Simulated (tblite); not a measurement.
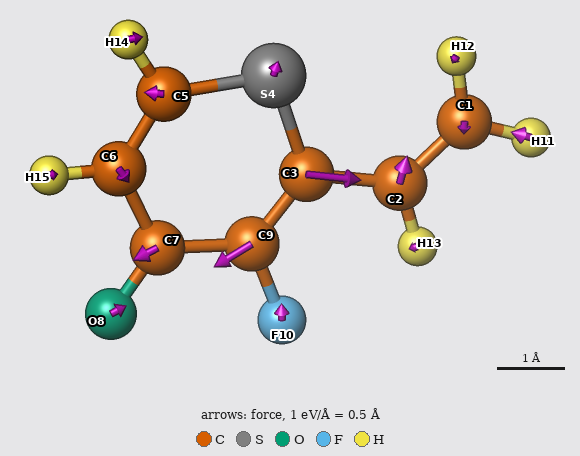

Starting geometry of C7H5FOS with the computed forces as purple arrows. A ball-and-stick model, seen at a tilt.

Level of theory: GFN2-xTB geometry optimisation, gas phase (tblite). 

Is this structure relaxed? If not, where do the atoms go?

Answer. It isn't relaxed: the largest force vector, on C3, is 1.78 eV/Å. The final displacements have little in common with the starting forces (cosine between the two patterns 0.29). After 28 geometry steps the energy has fallen by 12.2 kJ/mol. The atom that moves furthest after the best rigid fit is H12 (0.16 Å). By element the largest moves are H 0.16 Å, C 0.06 Å, S 0.06 Å, F 0.03 Å, O 0.02 Å. Among the contacts that change: C2–C3 1.483 → 1.453 Å, C1–H11 1.098 → 1.075 Å, C3–S4 1.726 → 1.746 Å, C3–C9 1.342 → 1.359 Å. Bond angles that change, for instance: S4–C5–H14 116.6° → 111.8°, C6–C5–H14 117.8° → 122.1°, C2–C3–C9 117.9° → 121.8°.
